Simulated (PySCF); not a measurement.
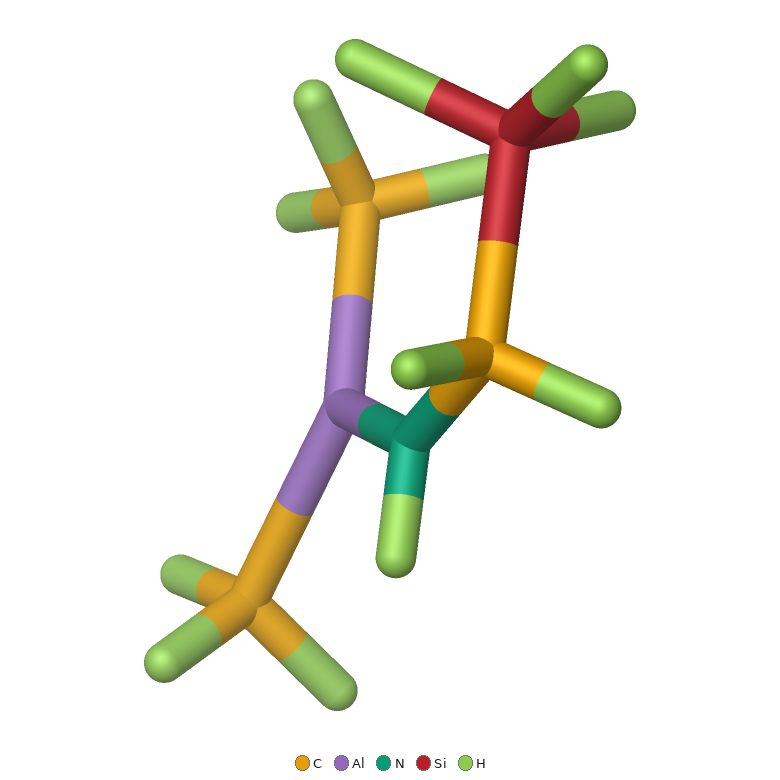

The computed structure is the end point of a GFN2-xTB optimisation. No frequency run is at hand to confirm it as a minimum. Properties computed with PBE0/def2-SVPD, gas phase (PySCF 2.14.0). Excitations: vertical, linear response.

Computed properties:

The species is C3H12AlNSi (`[CH3][Al]([CH3])[NH]C[SiH3]`).
- dipole moment: 0.74 D
- HOMO energy (Kohn–Sham orbital): −6.75 eV
- LUMO energy (Kohn–Sham orbital): −0.18 eV
- HOMO–LUMO gap: 6.58 eV
- mean static polarisability: 100.1 bohr³
- lowest vertical singlet excitation: 5.40 eV
- its oscillator strength: 0.017
- brightest of the 8 lowest singlets: 5.90 eV
- its oscillator strength: 0.11

The geometry is semi-empirical. Around Al, Si such bond lengths and angles can be off by a tenth of an ångström or more and by several degrees, and values that hang on the shape move with them.

Timing: the TDDFT PBE0/def2-SVPD run behind this (18 atoms in its input) took 84 s on one thread of Arm Neoverse N1, with a peak memory of 0.87 GiB. The host was shared, so the time is rough.
